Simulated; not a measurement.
## Nudged elastic band, with input and output: CH7BO

System: CH7BO.
Method: RKS r2SCAN/6-31G*.

It belongs to a series of runs on one base structure; here: band between the two ends.

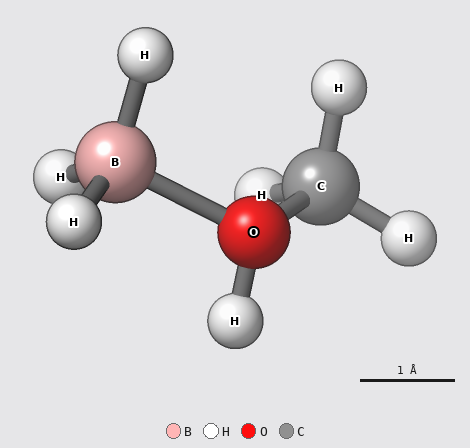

*The starting structure (ball-and-stick view, seen at a tilt).*

Bond lengths as drawn: B–H 1.21 to 1.22 Å, B–O 1.67 Å, C–H 1.09 to 1.10 Å, C–O 1.45 Å and H–O 0.97 Å.

The input
```yaml
crystal:
  periodic: [false, false, false]
  atoms:
    - { symbol: B, position_ang: [0.143706, -0.137213, 0.068] }
    - { symbol: H, position_ang: [0.296397, 0.631861, 0.987797] }
    - { symbol: H, position_ang: [1.13773, -0.414311, -0.559382] }
    - { symbol: H, position_ang: [-0.854059, 0.045853, -0.601041] }
    - { symbol: O, position_ang: [-0.182599, -1.563617, 0.877324] }
    - { symbol: C, position_ang: [-0.534399, -2.657658, -0.000408] }
    - { symbol: H, position_ang: [0.347174, -2.825218, -0.618832] }
    - { symbol: H, position_ang: [-0.754766, -3.541082, 0.605813] }
    - { symbol: H, position_ang: [-1.383363, -2.377554, -0.632834] }
    - { symbol: H, position_ang: [-0.933422, -1.369159, 1.463162] }
basis:
  gaussian: { orbitals: "6-31G*" }
hamiltonian:
  xc: r2scan
neb:
  order_check: false
  images: 6
  f_tol: 0.05
  max_iterations: 60
  climbing: false
  final_atoms:
    - { symbol: B, position_ang: [-0.00297914, -0.35361106, -1.01538718] }
    - { symbol: H, position_ang: [-0.0119689, -0.81968068, 3.28292975] }
    - { symbol: H, position_ang: [0.58291562, 0.67866385, -0.84727193] }
    - { symbol: H, position_ang: [-0.62890238, -0.60648187, -2.01598246] }
    - { symbol: O, position_ang: [0.06609515, -1.24771785, -0.01074535] }
    - { symbol: C, position_ang: [-0.58817371, -2.51436232, -0.08484627] }
    - { symbol: H, position_ang: [0.17018867, -3.299997, -0.00165948] }
    - { symbol: H, position_ang: [-1.2791582, -2.59506935, 0.76054034] }
    - { symbol: H, position_ang: [-1.1366519, -2.62374322, -1.02836742] }
    - { symbol: H, position_ang: [0.11103379, -0.82609849, 2.550389] }
  initial_path:
    images:
      - { positions_ang: [[0.143706, -0.137213, 0.068], [0.296397, 0.631861, 0.987797], [1.13773, -0.414311, -0.559382], [-0.854059, 0.045853, -0.601041], [-0.182599, -1.563617, 0.877324], [-0.534399, -2.657658, -0.000408], [0.347174, -2.825218, -0.618832], [-0.754766, -3.541082, 0.605813], [-1.383363, -2.377554, -0.632834], [-0.933422, -1.369159, 1.463162]] }
      - { positions_ang: [[0.08152636, -0.09552068, 0.04041732], [0.20082319, 0.46116249, 1.13723487], [1.0815834, -0.28192841, -0.58472214], [-0.92910923, 0.01804597, -0.60032033], [-0.10480434, -1.57339733, 0.77920391], [-0.53055726, -2.67960681, -0.01716759], [0.30740482, -3.03827108, -0.46875704], [-0.93994663, -3.39725074, 0.58785215], [-1.22977739, -2.40817725, -0.76362534], [-0.65474394, -1.21315417, 1.47948321]] }
      - { positions_ang: [[0.01934673, -0.05382836, 0.01283463], [0.10524939, 0.29046398, 1.28667274], [1.0254368, -0.14954581, -0.61006227], [-1.00415946, -0.00976106, -0.59959967], [-0.02700967, -1.58317766, 0.68108381], [-0.52671552, -2.70155563, -0.03392718], [0.26763564, -3.25132415, -0.31868208], [-1.12512725, -3.25341948, 0.56989129], [-1.07619178, -2.4388005, -0.89441668], [-0.37606587, -1.05714933, 1.49580441]] }
      - { positions_ang: [[-0.04283291, -0.01213603, -0.01474805], [0.00967558, 0.11976546, 1.43611061], [0.9692902, -0.01716322, -0.63540241], [-1.07920969, -0.03756809, -0.598879], [0.05078499, -1.59295799, 0.58296372], [-0.52287378, -2.72350444, -0.05068677], [0.22786647, -3.46437723, -0.16860713], [-1.31030788, -3.10958821, 0.55193044], [-0.92260617, -2.46942374, -1.02520802], [-0.09738781, -0.9011445, 1.51212562]] }
      - { positions_ang: [[-0.06378793, -0.04305004, -0.16951765], [-0.03437669, -0.08759763, 1.76398672], [0.890031, 0.13897604, -0.67652954], [-1.04704446, -0.13075879, -0.8010135], [0.08631273, -1.54782954, 0.45609667], [-0.53055588, -2.70303363, -0.06274938], [0.20258285, -3.5322028, -0.08043962], [-1.38522105, -2.97444355, 0.57403434], [-0.88736172, -2.50459363, -1.0817128], [0.05182016, -0.82356442, 1.66744376]] }
      - { positions_ang: [[-0.04351833, -0.14657038, -0.45147416], [-0.02690743, -0.33162531, 2.27030106], [0.78765921, 0.31887198, -0.73344367], [-0.90766377, -0.28933315, -1.20600315], [0.07957353, -1.44779231, 0.30048266], [-0.54976182, -2.64014319, -0.07011501], [0.19178479, -3.45480087, -0.05417957], [-1.34986677, -2.84798548, 0.63620301], [-0.97045845, -2.54431016, -1.063931], [0.07155803, -0.82440911, 1.96175884]] }
      - { positions_ang: [[-0.02324874, -0.25009072, -0.73343067], [-0.01943816, -0.575653, 2.77661541], [0.68528742, 0.49876791, -0.7903578], [-0.76828307, -0.44790751, -1.61099281], [0.07283434, -1.34775508, 0.14486866], [-0.56896777, -2.57725276, -0.07748064], [0.18098673, -3.37739894, -0.02791953], [-1.31451248, -2.72152742, 0.69837168], [-1.05355517, -2.58402669, -1.04614921], [0.09129591, -0.8252538, 2.25607392]] }
      - { positions_ang: [[-0.00297914, -0.35361106, -1.01538718], [-0.0119689, -0.81968068, 3.28292975], [0.58291562, 0.67866385, -0.84727193], [-0.62890238, -0.60648187, -2.01598246], [0.06609515, -1.24771785, -0.01074535], [-0.58817371, -2.51436232, -0.08484627], [0.17018867, -3.299997, -0.00165948], [-1.2791582, -2.59506935, 0.76054034], [-1.1366519, -2.62374322, -1.02836742], [0.11103379, -0.82609849, 2.550389]] }
```

Hardware: 1 thread of Arm Neoverse V1, 24 GiB of memory available, shared host.

Command:
```bash
dft run input.yaml --threads 1 --pin off --max-ram 2048MiB --backend cpu --events-out ev --progress --plain --runs-dir out
```

The program's output
```
Engine: dft, aarch64-unknown-linux-gnu
Functional definition: r2SCAN
  parameter k0 = 0.174
  parameter k1 = 0.065
  parameter a1 = 4.9479
  exchange = r2scan_x(k0 = k0, k1 = k1, a1 = a1)
  correlation = r2scan_c
767 factors; their error is unknown
mean field evaluation 1: about -3867.6868 eV, gradient 3.7e1 eV
mean field evaluation 2: about -3866.9684 eV, gradient 4.3e1 eV
mean field evaluation 4: about -3871.0014 eV, gradient 2.0e0 eV
mean field evaluation 8: about -3871.0089 eV, gradient 3.0e-2 eV
mean field evaluation 16: about -3870.9611 eV, gradient 2.8e-5 eV
mean field -3870.96111028 eV, -142.2551969713 hartree, gradient 2.8e-5 eV, S^2 0.000000; 0 other end points of the search recorded, 0 dependent functions left out
the calculation of the forces begins
reference -3870.96111649 eV, -142.2551971993 hartree; 13, 13 occupied and 46, 46 virtual orbitals, 767 factors
767 factors; their error is unknown
mean field evaluation 32: about -3871.6589 eV, gradient 3.1e-5 eV
mean field -3871.65888557 eV, -142.2808397399 hartree, gradient 3.1e-5 eV, S^2 0.000000; 0 other end points of the search recorded, 0 dependent functions left out
[... from here on the field's lines of each further geometry are left out, up to the last ...]
NEB iter   1: max|band force component| = 9.531e0 eV/Å  barrier→ = 3.2024 eV  barrier← = 3.9002 eV  Δτ_max = 0.2000 Å  (198 SCF iters)
NEB iter   2: max|band force component| = 5.473e0 eV/Å  barrier→ = 1.5768 eV  barrier← = 2.2746 eV  Δτ_max = 0.2000 Å  (175 SCF iters)
NEB iter   3: max|band force component| = 1.919e0 eV/Å  barrier→ = 1.2358 eV  barrier← = 1.9336 eV  Δτ_max = 0.1989 Å  (176 SCF iters)
NEB iter   4: max|band force component| = 2.470e0 eV/Å  barrier→ = 1.1680 eV  barrier← = 1.8658 eV  Δτ_max = 0.0994 Å  (173 SCF iters)
NEB iter   5: max|band force component| = 9.840e-1 eV/Å  barrier→ = 0.9877 eV  barrier← = 1.6855 eV  Δτ_max = 0.0989 Å  (167 SCF iters)
NEB iter   6: max|band force component| = 9.293e-1 eV/Å  barrier→ = 0.8971 eV  barrier← = 1.5948 eV  Δτ_max = 0.1012 Å  (165 SCF iters)
NEB iter   7: max|band force component| = 1.300e0 eV/Å  barrier→ = 0.7581 eV  barrier← = 1.4559 eV  Δτ_max = 0.0501 Å  (157 SCF iters)
NEB iter   8: max|band force component| = 8.278e-1 eV/Å  barrier→ = 0.6534 eV  barrier← = 1.3512 eV  Δτ_max = 0.1004 Å  (165 SCF iters)
NEB iter   9: max|band force component| = 1.141e0 eV/Å  barrier→ = 0.5270 eV  barrier← = 1.2248 eV  Δτ_max = 0.0499 Å  (160 SCF iters)
NEB iter  10: max|band force component| = 7.742e-1 eV/Å  barrier→ = 0.4605 eV  barrier← = 1.1583 eV  Δτ_max = 0.0988 Å  (163 SCF iters)
NEB iter  11: max|band force component| = 7.519e-1 eV/Å  barrier→ = 0.3575 eV  barrier← = 1.0552 eV  Δτ_max = 0.1004 Å  (161 SCF iters)
NEB iter  12: max|band force component| = 9.715e-1 eV/Å  barrier→ = 0.2612 eV  barrier← = 0.9590 eV  Δτ_max = 0.1002 Å  (163 SCF iters)
NEB iter  13: max|band force component| = 6.131e-1 eV/Å  barrier→ = 0.1760 eV  barrier← = 0.8738 eV  Δτ_max = 0.1975 Å  (161 SCF iters)
NEB iter  14: max|band force component| = 8.756e-1 eV/Å  barrier→ = 0.0886 eV  barrier← = 0.7864 eV  Δτ_max = 0.1001 Å  (153 SCF iters)
NEB iter  15: max|band force component| = 2.842e-1 eV/Å  barrier→ = 0.0891 eV  barrier← = 0.7868 eV  Δτ_max = 0.1939 Å  (162 SCF iters)
NEB iter  16: max|band force component| = 2.564e-1 eV/Å  barrier→ = 0.0910 eV  barrier← = 0.7888 eV  Δτ_max = 0.1910 Å  (160 SCF iters)
NEB iter  17: max|band force component| = 3.685e0 eV/Å  barrier→ = 0.0918 eV  barrier← = 0.7896 eV  Δτ_max = 0.1033 Å  (165 SCF iters)
NEB iter  18: max|band force component| = 1.856e0 eV/Å  barrier→ = 0.0921 eV  barrier← = 0.7899 eV  Δτ_max = 0.0995 Å  (164 SCF iters)
NEB iter  19: max|band force component| = 3.270e-1 eV/Å  barrier→ = 0.0922 eV  barrier← = 0.7900 eV  Δτ_max = 0.1298 Å  (161 SCF iters)
NEB iter  20: max|band force component| = 9.438e-2 eV/Å  barrier→ = 0.0924 eV  barrier← = 0.7901 eV  Δτ_max = 0.1325 Å  (162 SCF iters)
NEB iter  21: max|band force component| = 1.470e-1 eV/Å  barrier→ = 0.0919 eV  barrier← = 0.7896 eV  Δτ_max = 0.0668 Å  (164 SCF iters)
NEB iter  22: max|band force component| = 3.759e-1 eV/Å  barrier→ = 0.0913 eV  barrier← = 0.7891 eV  Δτ_max = 0.0332 Å  (164 SCF iters)
NEB iter  23: max|band force component| = 1.090e-1 eV/Å  barrier→ = 0.0909 eV  barrier← = 0.7887 eV  Δτ_max = 0.0280 Å  (163 SCF iters)
NEB iter  24: max|band force component| = 7.330e-2 eV/Å  barrier→ = 0.0908 eV  barrier← = 0.7886 eV  Δτ_max = 0.0235 Å  (156 SCF iters)
NEB iter  25: max|band force component| = 1.328e-1 eV/Å  barrier→ = 0.0908 eV  barrier← = 0.7886 eV  Δτ_max = 0.0117 Å  (153 SCF iters)
NEB iter  26: max|band force component| = 7.946e-2 eV/Å  barrier→ = 0.0907 eV  barrier← = 0.7884 eV  Δτ_max = 0.0118 Å  (158 SCF iters)
the calculation of the forces begins
reference -3871.61415561 eV, -142.2791959443 hartree; 13, 13 occupied and 46, 46 virtual orbitals, 767 factors
767 factors; their error is unknown
mean field evaluation 1312: about -3870.9165 eV, gradient 4.6e-1 eV
mean field -3870.87021917 eV, -142.2518567845 hartree, gradient 2.0e-5 eV, S^2 0.000000; 1 other end points of the search recorded, 0 dependent functions left out
the calculation of the forces begins
reference -3870.87022541 eV, -142.2518570136 hartree; 13, 13 occupied and 46, 46 virtual orbitals, 767 factors
NEB iter  27: max|band force component| = 2.428e-2 eV/Å  barrier→ = 0.0909 eV  barrier← = 0.7887 eV  Δτ_max = 0.0000 Å  (316 SCF iters)
```

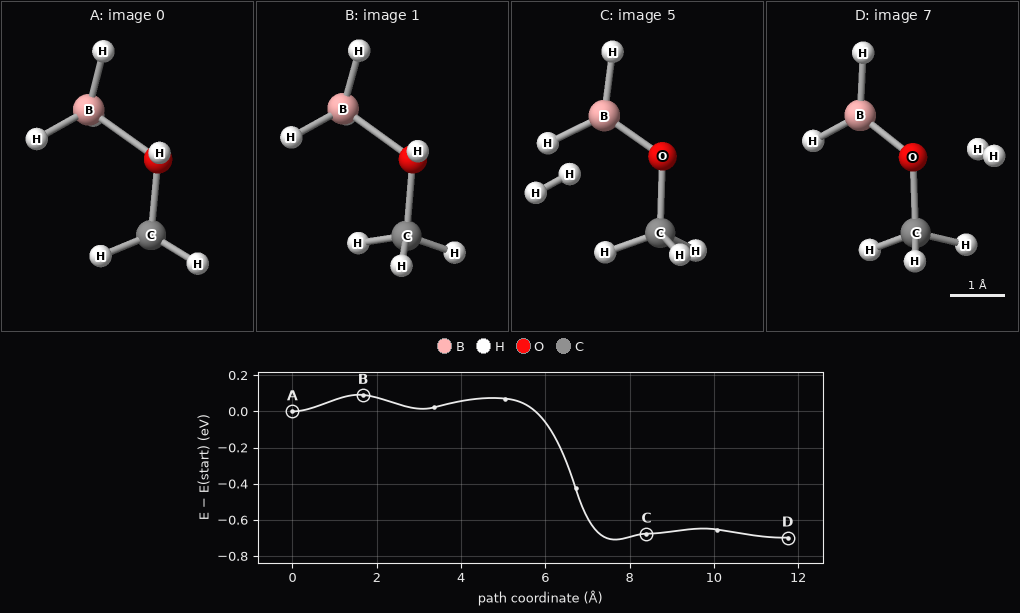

*Images of the last band (counted from 0; ball-and-stick, seen at a tilt) above the energy along the path; the line is a cubic interpolation that uses the forces.*

The highest image is number 1, 0.091 eV above the start and 0.789 eV above the end; the end lies 0.698 eV below the start. The path is 11.76 Å long. The band converged in 27 iterations.

```
Total energy: -3870.87022541 eV, -142.2518570136 hartree
Atom 0 at    -0.015772    -0.075155     0.072529 Å, force    -0.001003    -0.001415     0.001993 eV/Å
Atom 1 at     0.320223     0.630685     0.995334 Å, force    -0.000770    -0.000315     0.000130 eV/Å
Atom 2 at     0.784118    -0.185255    -0.825359 Å, force    -0.004887     0.003911    -0.002969 eV/Å
Atom 3 at    -1.172850     0.042892    -0.276573 Å, force    -0.004611    -0.001260     0.004046 eV/Å
Atom 4 at     0.034327    -1.592857     0.784798 Å, force     0.001695     0.002207    -0.000363 eV/Å
Atom 5 at    -0.460410    -2.683374    -0.038452 Å, force     0.000744    -0.000486    -0.000909 eV/Å
Atom 6 at     0.314565    -3.452503    -0.076067 Å, force    -0.005782    -0.005794     0.008817 eV/Å
Atom 7 at    -1.382906    -3.088485     0.385595 Å, force    -0.005442     0.009430    -0.006136 eV/Å
Atom 8 at    -0.650671    -2.274615    -1.031314 Å, force     0.010959    -0.003449    -0.003127 eV/Å
Atom 9 at    -0.488224    -1.529431     1.599108 Å, force     0.009097    -0.002830    -0.001481 eV/Å
Dipole moment:    -0.313898    -0.916546     0.317267 e Å
this run last wrote the band of iteration 27 to [file]
```

The last band as extended XYZ (Å, eV, eV/Å)
```
10
Properties=species:S:1:pos:R:3:forces:R:3 image=0 energy=-3870.96111
B     0.1437   -0.1372    0.0680   -0.0039  -0.0112   0.0002
H     0.2964    0.6319    0.9878    0.0013   0.0040   0.0007
H     1.1377   -0.4143   -0.5594    0.0036   0.0052  -0.0036
H    -0.8541    0.0459   -0.6010    0.0006   0.0064  -0.0018
O    -0.1826   -1.5636    0.8773    0.0088   0.0092   0.0129
C    -0.5344   -2.6577   -0.0004   -0.0232  -0.0260  -0.0122
H     0.3472   -2.8252   -0.6188    0.0008   0.0075   0.0053
H    -0.7548   -3.5411    0.6058    0.0057   0.0049   0.0014
H    -1.3834   -2.3776   -0.6328    0.0072   0.0039   0.0037
H    -0.9334   -1.3692    1.4632   -0.0009  -0.0040  -0.0066
10
Properties=species:S:1:pos:R:3:forces:R:3 image=1 energy=-3870.87022
B    -0.0158   -0.0752    0.0725   -0.0010  -0.0014   0.0020
H     0.3202    0.6307    0.9953   -0.0008  -0.0003   0.0001
H     0.7841   -0.1853   -0.8254   -0.0049   0.0039  -0.0030
H    -1.1728    0.0429   -0.2766   -0.0046  -0.0013   0.0040
O     0.0343   -1.5929    0.7848    0.0017   0.0022  -0.0004
C    -0.4604   -2.6834   -0.0385    0.0007  -0.0005  -0.0009
H     0.3146   -3.4525   -0.0761   -0.0058  -0.0058   0.0088
H    -1.3829   -3.0885    0.3856   -0.0054   0.0094  -0.0061
H    -0.6507   -2.2746   -1.0313    0.0110  -0.0034  -0.0031
H    -0.4882   -1.5294    1.5991    0.0091  -0.0028  -0.0015
10
Properties=species:S:1:pos:R:3:forces:R:3 image=2 energy=-3870.93874
B    -0.1682   -0.0639    0.1469    0.0070   0.0009  -0.0029
H     0.2527    0.5721    1.0856    0.0347   0.0123  -0.0069
H     0.3963    0.1112   -0.9045   -0.0013  -0.0297  -0.0179
H    -1.3789   -0.1334    0.0794   -0.0008   0.0112   0.0177
O     0.2892   -1.6190    0.5853   -0.0187  -0.0026   0.0226
C    -0.4347   -2.6678   -0.1023    0.0095   0.0026  -0.0051
H    -0.2521   -3.6186    0.4072    0.0298   0.0100  -0.0317
H    -1.5005   -2.4197   -0.1310    0.0099  -0.0363   0.0088
H    -0.0284   -2.6923   -1.1139   -0.0156   0.0233   0.0012
H     0.1069   -1.6767    1.5370   -0.0545   0.0084   0.0143
10
Properties=species:S:1:pos:R:3:forces:R:3 image=3 energy=-3870.89012
B    -0.1490   -0.0486    0.1201    0.0015   0.0034  -0.0053
H    -0.3832    0.2815    1.2638   -0.0167  -0.0073   0.0080
H     0.7890    0.5008   -0.3996    0.0141   0.0108   0.0107
H    -1.1264   -0.1885   -0.5767    0.0053  -0.0030  -0.0196
O     0.4057   -1.6414    0.3169    0.0064   0.0020   0.0022
C    -0.5525   -2.6692   -0.0226   -0.0063  -0.0050   0.0004
H    -0.1348   -3.6431    0.2503    0.0025   0.0001  -0.0022
H    -1.5076   -2.4857    0.4796    0.0010  -0.0022   0.0143
H    -0.6834   -2.5997   -1.1017   -0.0165  -0.0018  -0.0004
H     0.6246   -1.7142    1.2597    0.0088   0.0030  -0.0081
10
Properties=species:S:1:pos:R:3:forces:R:3 image=4 energy=-3871.38674
B     0.0053   -0.3720   -0.3775    0.1007  -0.1863  -0.2548
H    -0.2028   -0.1333    1.8843    0.1271  -0.2500   0.3644
H     0.8370    0.4872   -0.4285    0.0434  -0.0056  -0.0041
H    -1.1702   -0.1469   -0.5184   -0.0179   0.0362   0.0458
O     0.4426   -1.6432   -0.2061    0.0168  -0.0004  -0.3126
C    -0.5196   -2.6962   -0.1544    0.0023  -0.0185  -0.0740
H    -0.0329   -3.5868    0.2547    0.0382   0.0291  -0.0148
H    -1.3813   -2.4306    0.4734    0.0627   0.0398  -0.0149
H    -0.8656   -2.9023   -1.1702   -0.1140  -0.1582  -0.0502
H     0.1698   -0.7842    1.8322   -0.2593   0.5139   0.3152
10
Properties=species:S:1:pos:R:3:forces:R:3 image=5 energy=-3871.63736
B     0.0368   -0.3383   -0.7200    0.0012  -0.0155   0.0010
H    -0.3236   -0.5579    2.8238    0.0028  -0.0025   0.0054
H     0.9016    0.4238   -1.0497   -0.0018   0.0055   0.0020
H    -1.0952    0.0046   -0.4851   -0.0032   0.0037  -0.0050
O     0.3924   -1.6330   -0.6197    0.0094   0.0244  -0.0029
C    -0.5423   -2.6422   -0.2482   -0.0191  -0.0174   0.0081
H    -0.1249   -3.2040    0.5938   -0.0056   0.0033   0.0075
H    -1.5093   -2.2087    0.0363    0.0082   0.0055  -0.0055
H    -0.6775   -3.3224   -1.0961    0.0053  -0.0029  -0.0020
H     0.2243   -0.7302    2.3546    0.0027  -0.0039  -0.0086
10
Properties=species:S:1:pos:R:3:forces:R:3 image=6 energy=-3871.61415
B     0.0569   -0.3790   -0.7295   -0.0042   0.0074   0.0199
H    -0.3975   -0.4024    2.8212    0.0042  -0.0018   0.0063
H     0.9098    0.4624   -0.7754   -0.0014   0.0004  -0.0018
H    -1.0907   -0.1745   -1.0392    0.0091  -0.0137  -0.0386
O     0.4450   -1.5951   -0.2963    0.0016   0.0062   0.0048
C    -0.4965   -2.6663   -0.1887   -0.0064  -0.0018   0.0028
H     0.0698   -3.6007   -0.1498    0.0054  -0.0059  -0.0148
H    -1.0773   -2.5590    0.7339    0.0076  -0.0070   0.0178
H    -1.1778   -2.6818   -1.0466   -0.0122   0.0161   0.0027
H     0.0408   -0.6117    2.2600   -0.0036   0.0000   0.0009
10
Properties=species:S:1:pos:R:3:forces:R:3 image=7 energy=-3871.65889
B    -0.0030   -0.3536   -1.0154   -0.0058   0.0111  -0.0065
H    -0.0120   -0.8197    3.2829    0.0028  -0.0012  -0.0070
H     0.5829    0.6787   -0.8473   -0.0025  -0.0036  -0.0052
H    -0.6289   -0.6065   -2.0160    0.0142  -0.0001   0.0190
O     0.0661   -1.2477   -0.0107   -0.0217  -0.0273  -0.0161
C    -0.5882   -2.5144   -0.0848    0.0172   0.0233   0.0051
H     0.1702   -3.3000   -0.0017   -0.0048  -0.0002   0.0026
H    -1.2792   -2.5951    0.7605    0.0002  -0.0027  -0.0014
H    -1.1367   -2.6237   -1.0284    0.0019   0.0008   0.0022
H     0.1110   -0.8261    2.5504   -0.0016   0.0000   0.0073
```

Key numbers

| quantity | value |
| --- | --- |
| outcome | converged |
| highest image above the start | 0.091 eV |
| highest image above the end | 0.789 eV |
| wall time | 7 min |
| peak memory | 0.1 GiB |

Whether the highest image is a saddle point, and of what order, was not checked.
